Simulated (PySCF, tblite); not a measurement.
# C₆H₁₁BSi: geometry, infrared bands and NMR shifts

Wanted: the infrared bands and NMR shifts of C₆H₁₁BSi (`CB(C)C1=C[SiH2]C=C1`), by calculation.

Programs: tblite 0.8.0 and PySCF 2.14.0, with density-fitted response routines of our own. Each step states its level of theory. These are calculated values for one molecule in the gas phase, unless marked as measured. Atoms are numbered from 0 throughout.

### Step 1. Starting geometry

19 atoms, charge 0, multiplicity 1; geometry from: force field or distance geometry start.

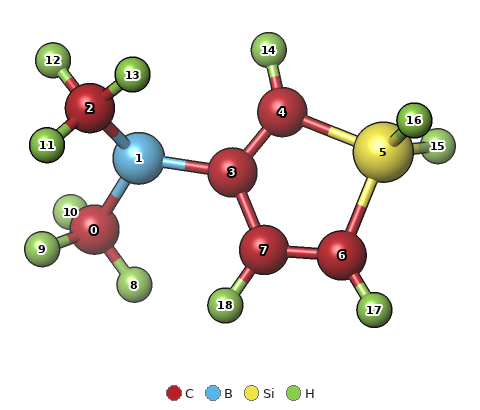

As it starts; carbon red, boron blue, silicon yellow, hydrogen green, atoms numbered; sticks join atoms by distance.

### Step 2. Relaxing the molecule with GFN2-xTB

What the job is given:

```
{"job": {"kind": "relax", "xc": "GFN2-xTB", "basis": "xTB"}, "charge": 0, "multiplicity": 1}
C     -1.820300    -1.505700     0.528500
B     -1.291500    -0.211000    -0.208100
C     -2.154200     1.092600    -0.136000
C      0.296300    -0.009300    -0.213900
C      0.873700     0.519200    -1.247900
Si     2.682900     0.577400    -0.882400
C      2.409400    -0.192700     0.781700
C      1.120200    -0.393500     0.885100
H     -0.986500    -2.029700     1.078000
H     -2.523000    -1.147700     1.351400
H     -2.363700    -2.208100    -0.143600
H     -2.646800     1.256000     0.858400
H     -2.970100     1.064000    -0.906000
H     -1.524900     1.970600    -0.407900
H      0.408400     0.871100    -2.151300
H      3.424400    -0.287400    -1.773200
H      3.193100     1.940100    -0.764600
H      3.158500    -0.437800     1.527000
H      0.704300    -0.858800     1.817300
```

Run with:

```sh
OMP_NUM_THREADS=1 python probes_run.py task.json out
```

One launch serves the whole session: the jobs run in the order shown.

The program printed:

```text
step      E/eV     max force
  0    -579.73669    4.222
  1    -580.08455    2.131
  2    -580.22181    1.192
  3    -580.29484    0.628
  4    -580.33318    0.609
  5    -580.36206    0.479
  6    -580.38226    0.310
  7    -580.40051    0.324
  8    -580.41832    0.360
  9    -580.43368    0.319
 10    -580.44675    0.270
 11    -580.45825    0.292
 12    -580.46820    0.324
 13    -580.47605    0.262
 14    -580.48222    0.182
 15    -580.48744    0.159
 16    -580.49209    0.156
 17    -580.49592    0.151
 18    -580.49879    0.128
 19    -580.50122    0.117
 20    -580.50369    0.138
 21    -580.50619    0.161
 22    -580.50861    0.127
 23    -580.51119    0.111
 24    -580.51434    0.151
 25    -580.51778    0.158
 26    -580.52046    0.114
 27    -580.52208    0.074
 28    -580.52325    0.081
 29    -580.52449    0.091
 30    -580.52570    0.076
 31    -580.52662    0.076
 32    -580.52730    0.054
 33    -580.52797    0.069
 34    -580.52867    0.074
 35    -580.52929    0.054
 36    -580.52978    0.052
 37    -580.53028    0.048
 38    -580.53086    0.069
 39    -580.53143    0.059
 40    -580.53189    0.045
 41    -580.53231    0.055
 42    -580.53282    0.068
 43    -580.53351    0.084
 44    -580.53419    0.059
 45    -580.53468    0.043
 46    -580.53507    0.047
 47    -580.53548    0.063
 48    -580.53594    0.064
 49    -580.53632    0.037
 50    -580.53659    0.036
 51    -580.53682    0.038
 52    -580.53707    0.050
 53    -580.53734    0.039
 54    -580.53758    0.036
 55    -580.53779    0.035
 56    -580.53802    0.045
 57    -580.53824    0.043
 58    -580.53838    0.022
 59    -580.53846    0.020
 60    -580.53855    0.026
 61    -580.53868    0.041
 62    -580.53885    0.043
 63    -580.53906    0.033
 64    -580.53928    0.033
 65    -580.53953    0.039
 66    -580.53985    0.062
 67    -580.54018    0.058
 68    -580.54040    0.032
 69    -580.54054    0.026
 70    -580.54068    0.027
 71    -580.54085    0.041
 72    -580.54107    0.044
 73    -580.54128    0.029
 74    -580.54143    0.032
 75    -580.54155    0.029
 76    -580.54170    0.029
 77    -580.54185    0.027
 78    -580.54199    0.027
 79    -580.54210    0.025
 80    -580.54221    0.025
 81    -580.54233    0.022
 82    -580.54247    0.022
 83    -580.54256    0.017
 84    -580.54262    0.018
 85    -580.54267    0.019
 86    -580.54275    0.025
 87    -580.54288    0.031
 88    -580.54305    0.032
 89    -580.54319    0.033
 90    -580.54330    0.032
 91    -580.54341    0.027
 92    -580.54357    0.033
 93    -580.54374    0.032
 94    -580.54385    0.020
 95    -580.54391    0.015
 96    -580.54395    0.018
 97    -580.54400    0.018
 98    -580.54406    0.031
 99    -580.54415    0.037
100    -580.54425    0.031
101    -580.54438    0.030
102    -580.54458    0.036
103    -580.54485    0.047
104    -580.54515    0.061
105    -580.54540    0.048
106    -580.54559    0.028
107    -580.54575    0.036
108    -580.54593    0.035
109    -580.54624    0.032
110    -580.54649    0.037
111    -580.54679    0.035
112    -580.54698    0.038
113    -580.54710    0.030
114    -580.54722    0.028
115    -580.54730    0.027
116    -580.54738    0.023
117    -580.54741    0.021
118    -580.54749    0.020
119    -580.54755    0.017
120    -580.54759    0.010
121    -580.54762    0.009
```

The steps of the relaxation: (not every step is listed)

```
step  energy from step 0 (eV)  largest force (eV/Å)
   0                   0.0000                4.2225
   1                  -0.3479                2.1313
   2                  -0.4851                1.1921
   3                  -0.5582                0.6283
   4                  -0.5965                0.6093
   5                  -0.6254                0.4790
   6                  -0.6456                0.3101
   7                  -0.6638                0.3245
   8                  -0.6816                0.3596
  18                  -0.7621                0.1275
  28                  -0.7866                0.0813
  38                  -0.7942                0.0687
  48                  -0.7993                0.0639
  58                  -0.8017                0.0225
  68                  -0.8037                0.0321
  78                  -0.8053                0.0274
  88                  -0.8064                0.0320
  98                  -0.8074                0.0312
 108                  -0.8092                0.0352
 116                  -0.8107                0.0229
 117                  -0.8107                0.0209
 118                  -0.8108                0.0197
 119                  -0.8109                0.0166
 120                  -0.8109                0.0099
 121                  -0.8109                0.0093
```

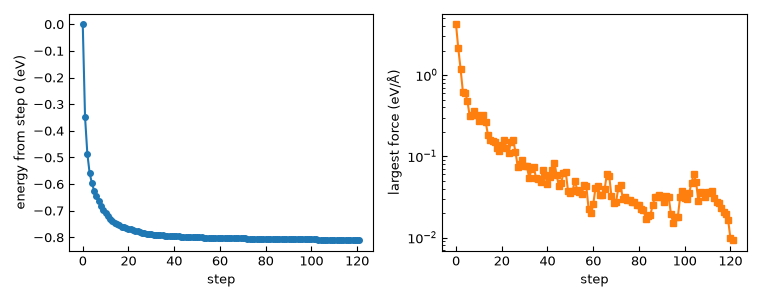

Energy and force, step by step.

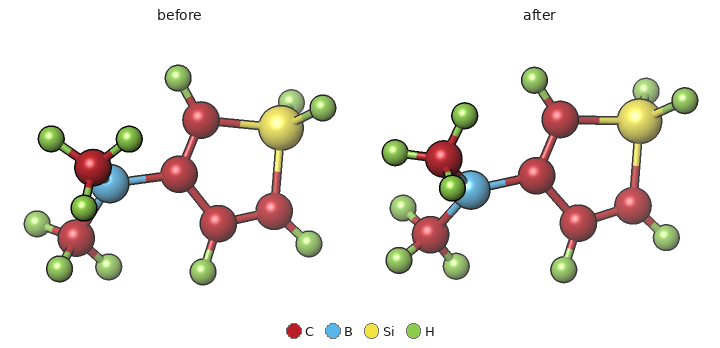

The geometry before (left) and after (right).

Distances of close pairs at the start and the end, largest changes first:

| bond | before (Å) | after (Å) | change (Å) |
| --- | --- | --- | --- |
| C3–C4 | 1.297 | 1.352 | +0.056 |
| C0–H9 | 1.140 | 1.088 | -0.051 |
| C3–C7 | 1.426 | 1.472 | +0.046 |
| B1–C3 | 1.601 | 1.557 | -0.044 |
| C0–H8 | 1.128 | 1.087 | -0.040 |
| C7–H18 | 1.122 | 1.082 | -0.040 |
| C4–Si5 | 1.847 | 1.884 | +0.037 |
| C2–H12 | 1.122 | 1.088 | -0.034 |

The final coordinates are the input of the step that follows.

### Step 3. Infrared spectrum with GFN2-xTB

What the job is given:

```
{"job": {"kind": "ir", "xc": "GFN2-xTB", "basis": "xTB"}, "charge": 0, "multiplicity": 1}
C     -1.858694    -1.492114     0.571758
B     -1.265312    -0.101393     0.114959
C     -2.240766     1.091172    -0.227931
C      0.274673     0.083100    -0.020907
C      0.885747     0.647038    -1.087534
Si     2.760060     0.585731    -0.911611
C      2.522412    -0.265282     0.751704
C      1.216880    -0.419206     0.992975
H     -1.162194    -2.105603     1.138475
H     -2.775886    -1.393771     1.149565
H     -2.120175    -2.065126    -0.319356
H     -2.433422     1.657859     0.684210
H     -3.210284     0.761515    -0.595541
H     -1.823101     1.798000    -0.941708
H      0.319744     1.041293    -1.916361
H      3.428405    -0.249997    -1.911780
H      3.371079     1.913298    -0.811997
H      3.278484    -0.599207     1.443730
H      0.822549    -0.878057     1.889887
```

The program printed:

```text
mode    cm-1     km/mol
  1      31.9      0.85
  2      49.4      0.69
  3      86.9      0.74
  4      98.2      1.17
  5     147.0      0.23
  6     224.9      0.79
  7     248.3      0.40
  8     294.4      0.19
  9     394.7      1.25
 10     429.4      7.22
 11     474.6      5.25
 12     478.2     68.45
 13     531.5     12.34
 14     564.4      6.58
 15     607.8    121.01
 16     702.5      0.72
 17     730.1     18.59
 18     753.6    155.41
 19     765.6     88.77
 20     781.8      5.14
 21     805.0     79.53
 22     823.2     76.96
 23     851.9     72.70
 24     867.6     65.33
 25     877.3     37.40
 26     918.6      0.38
 27    1016.3     12.21
 28    1122.6      2.17
 29    1138.3    130.16
 30    1167.1    154.79
 31    1230.9     65.16
 32    1313.2      8.71
 33    1382.5     38.45
 34    1388.0     16.77
 35    1485.9      1.06
 36    1487.2      0.33
 37    1491.4      2.63
 38    1494.7      2.99
 39    1528.2      2.51
 40    1598.7     23.11
 41    2235.2    492.28
 42    2239.9    207.65
 43    2989.6      4.35
 44    2992.9     41.59
 45    3020.7     18.56
 46    3026.8     77.60
 47    3029.9     16.74
 48    3033.6     25.07
 49    3046.9     53.79
 50    3080.5     35.23
 51    3086.5     74.96
```

Which atoms move in the most intense modes:

```
cm⁻¹  km/mol                                 atoms
 608   121.0                    H16 44 %, H15 43 %
 754   155.4           H16 39 %, H15 34 %, C4 10 %
 766    88.8          H17 33 %, H14 17 %, H18 14 %
 805    79.5  C6 23 %, C4 21 %, Si5 19 %, H17 10 %
1138   130.2                               B1 67 %
1167   154.8            H14 39 %, B1 31 %, C4 12 %
2235   492.3                    H16 51 %, H15 45 %
2240   207.7                    H15 52 %, H16 46 %
```

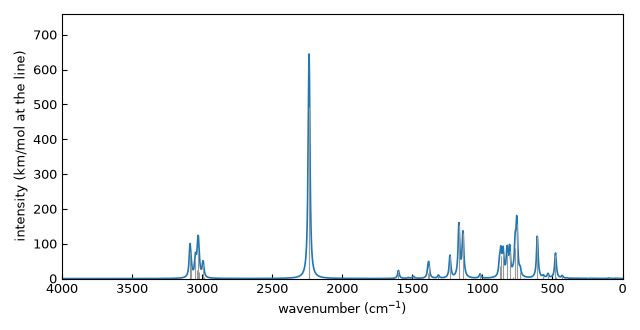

The infrared spectrum from these modes, unscaled. Lines are broadened to a width of 14 cm⁻¹ (Lorentzian).

### Step 4. NMR shieldings: PBE0/pcSseg-1

Same as in step 3 but for these lines:

```diff
@@ -1,2 +1,2 @@
-{"job": {"kind": "ir", "xc": "GFN2-xTB", "basis": "xTB"}, "charge": 0, "multiplicity": 1}
+{"job": {"kind": "nmr", "xc": "PBE0", "basis": "pcSseg-1"}, "charge": 0, "multiplicity": 1}
 C     -1.858694    -1.492114     0.571758
```

Method: GIAO PBE0/pcSseg-1 NMR shielding, non-relativistic, gas phase.

The program printed:

```text
coarse grid: 16048 points
cycle   1  E = -548.9566954662  dE =  8.452e-01  |g| = 5.443e-01  |ddm| = 3.916e+00
cycle   2  E = -548.9382282195  dE =  1.847e-02  |g| = 6.017e-01  |ddm| = 1.119e+00
cycle   3  E = -549.0375939240  dE = -9.937e-02  |g| = 4.950e-02  |ddm| = 6.499e-01
cycle   4  E = -549.0378001472  dE = -2.062e-04  |g| = 4.370e-02  |ddm| = 9.387e-02
cycle   5  E = -549.0382886364  dE = -4.885e-04  |g| = 9.253e-03  |ddm| = 4.292e-02
cycle   6  E = -549.0383100064  dE = -2.137e-05  |g| = 2.250e-03  |ddm| = 9.886e-03
cycle   7  E = -549.0383113414  dE = -1.335e-06  |g| = 4.472e-04  |ddm| = 2.520e-03
final grid: 149480 points
cycle   8  E = -549.0826859481  dE = -3.895e-05  |g| = 8.583e-03  |ddm| = 3.284e-02
cycle   9  E = -549.0826789885  dE =  6.960e-06  |g| = 9.890e-03  |ddm| = 1.734e-02
cycle  10  E = -549.0827051927  dE = -2.620e-05  |g| = 1.391e-03  |ddm| = 1.047e-02
cycle  11  E = -549.0827056892  dE = -4.965e-07  |g| = 3.077e-04  |ddm| = 1.551e-03
cycle  12  E = -549.0827057112  dE = -2.202e-08  |g| = 8.061e-05  |ddm| = 2.928e-04
cycle  13  E = -549.0827057126  dE = -1.374e-09  |g| = 3.450e-05  |ddm| = 9.800e-05
cycle  14  E = -549.0827057129  dE = -2.939e-10  |g| = 1.205e-05  |ddm| = 4.113e-05
converged SCF energy = -549.0827057129

GIAO shielding tensors (ppm)
atom      isotropic    diamagn.    paramagn.     s11        s22        s33       span
  0 C      173.994     253.647     -79.653    153.019    179.427    189.537     36.518
  1 B       19.954     188.545    -168.590    -46.874    -11.413    118.151    165.025
  2 C      170.735     253.274     -82.539    152.011    172.319    187.874     35.863
  3 C        4.593     258.095    -253.502   -120.789     -3.967    138.534    259.323
  4 C       41.650     258.304    -216.655    -64.734     20.962    168.721    233.455
  5 Si     392.026     882.588    -490.562    318.680    402.098    455.300    136.620
  6 C       53.793     260.579    -206.786    -51.125     43.965    168.539    219.664
  7 C       27.576     254.788    -227.212    -92.041     36.399    138.369    230.409
  8 H       30.419      32.688      -2.268     25.862     29.782     35.614      9.752
  9 H       30.530      30.038       0.493     26.652     29.596     35.342      8.690
 10 H       31.089      30.412       0.677     27.731     28.799     36.737      9.006
 11 H       30.987      30.331       0.656     27.562     28.873     36.525      8.963
 12 H       30.549      30.129       0.419     26.816     29.641     35.189      8.374
 13 H       30.470      32.589      -2.119     26.185     29.943     35.282      9.097
 14 H       25.108      33.967      -8.859     21.385     25.328     28.612      7.226
 15 H       27.068      29.076      -2.008     24.036     24.716     32.453      8.418
 16 H       27.008      29.083      -2.075     23.905     24.799     32.322      8.417
 17 H       25.442      30.458      -5.015     24.574     25.023     26.730      2.156
 18 H       24.082      33.492      -9.410     20.654     22.787     28.804      8.151
```

Run time: 69 s. Hardware: 1 thread of Arm Neoverse N1, shared host; peak memory 0.91 GiB.

The references, computed at this level on geometries of the same kind, shield at (ppm): 1H TMS 31.72, 13C TMS 186.9, 29Si TMS 349.2, 11B BF3·OEt2 100.1. Their shielding less the atom's gives the shift. The references are single molecules in the gas phase. Atoms listed in one row are averaged.

```
                     atoms                                                environment  σ (ppm)  δ (ppm)  δ scaled to CDCl3
                        C3                            fully substituted alkene carbon      4.6    182.3              176.0
                        C7                                                  alkene CH     27.6    159.3              153.6
                        C4                                                  alkene CH     41.6    145.3              139.9
                        C6                                                  alkene CH     53.8    133.1              128.0
                    C0, C2                                  methyl carbon bonded to B    172.4     14.6               12.3
                       H18                                   hydrogen on an alkene CH    24.08     7.64               7.30
                       H14                                   hydrogen on an alkene CH    25.11     6.61               6.34
                       H17                                   hydrogen on an alkene CH    25.44     6.27               6.02
                  H15, H16  hydrogen on a silicon bonded to 2 C, in a 5-membered ring    27.04     4.68                  –
H8, H9, H10, H11, H12, H13                    hydrogen on a methyl carbon bonded to B    30.67     1.04               1.09
                        B1                                        boron bonded to 3 C     20.0     80.1                  –
                       Si5           silicon bonded to 2 C, 2 H, in a 5-membered ring    392.0    -42.9                  –
```

The scaled column applies a straight-line fit of computed shieldings to shifts measured in CDCl3 (root-mean-square error 0.16 ppm for H, 1.9 ppm for C).

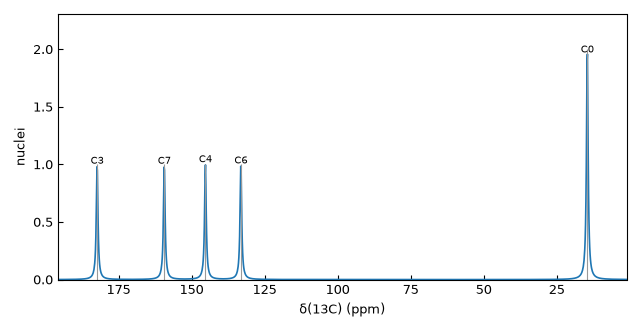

13C lines at the computed shifts, without couplings. Lines are broadened to a width of 0.67 ppm (Lorentzian).

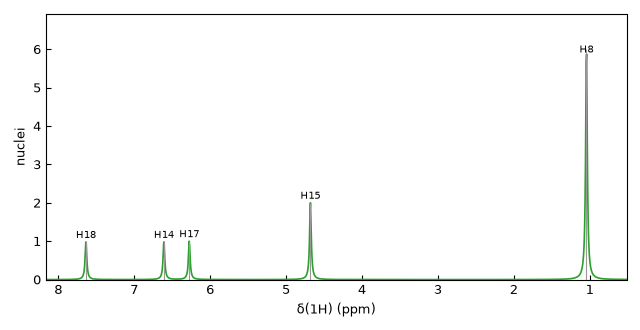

1H lines at the computed shifts, without couplings. Lines are broadened to a width of 0.03 ppm (Lorentzian).

Charges from the same density, by scheme (e):

| atoms | Mulliken | IAO | Hirshfeld | ESP fit |
| --- | --- | --- | --- | --- |
| C0, C2 | -0.51 | -0.57 | -0.20 | -0.74 |
| B1 | 0.57 | 0.32 | 0.21 | 0.72 |
| C3 | -0.35 | -0.11 | -0.06 | -0.12 |
| C4 | -0.36 | -0.40 | -0.13 | -0.40 |
| Si5 | 0.73 | 0.74 | 0.33 | 0.55 |
| C6 | -0.37 | -0.44 | -0.15 | -0.41 |
| C7 | -0.09 | -0.12 | -0.04 | -0.08 |

Hirshfeld charges:

C0 -0.20; B1 0.21; C2 -0.20; C3 -0.06; C4 -0.13; Si5 0.33; C6 -0.15; C7 -0.04; H8 0.03; H9 0.04; H10 0.05; H11 0.05; H12 0.04; H13 0.04; H14 0.04; H15 -0.07; H16 -0.07; H17 0.04; H18 0.05

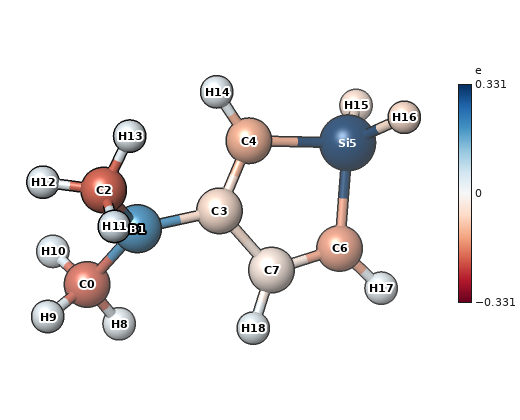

Hirshfeld charges, as colours on the atoms.

Mayer bond orders: C0–B1 1.04, B1–C2 1.05, B1–C3 0.89, C3–C4 1.84, C4–Si5 0.89, Si5–C6 0.90, C6–C7 1.86, C7–C3 1.07.

Ring of atoms C3, C4, Si5, C6, C7: NICS(0) 2.0, NICS(1) -1.7, NICS(1)zz 1.0 ppm (means of both faces).

### Step 5. What came out

| quantity | value |
| --- | --- |
| strongest single infrared mode (GFN2-xTB) | 2235 cm⁻¹, 492 km/mol |
| zero-point energy (GFN2-xTB) | 91.7 kcal/mol |
| 13C shifts against TMS (PBE0/pcSseg-1, means over atoms taken as alike) | 182.3, 159.3, 145.3, 133.1, 14.6 ppm |
| 1H shifts against TMS (PBE0/pcSseg-1, means over atoms taken as alike) | 7.64, 6.61, 6.27, 4.68, 1.04 ppm |
| 11B shifts against BF3·OEt2 (PBE0/pcSseg-1) | 80.1 ppm |
| 29Si shifts against TMS (PBE0/pcSseg-1) | -42.9 ppm |

**Reading.** Over 121 steps the energy fell by 0.811 eV; of the close pairs, C3–C4 changed most, 1.297 to 1.352 Å. All 51 modes are real, so the xTB geometry is a minimum. The strongest single mode, at 2235 cm⁻¹, moves mainly H16 and H15. Unscaled tight-binding wavenumbers are off by several per cent, some by more. Its intensities can rank the bands wrongly. At PBE0/pcSseg-1: The widest tensor belongs to C3: span 259 ppm, with a paramagnetic part of -254 ppm.
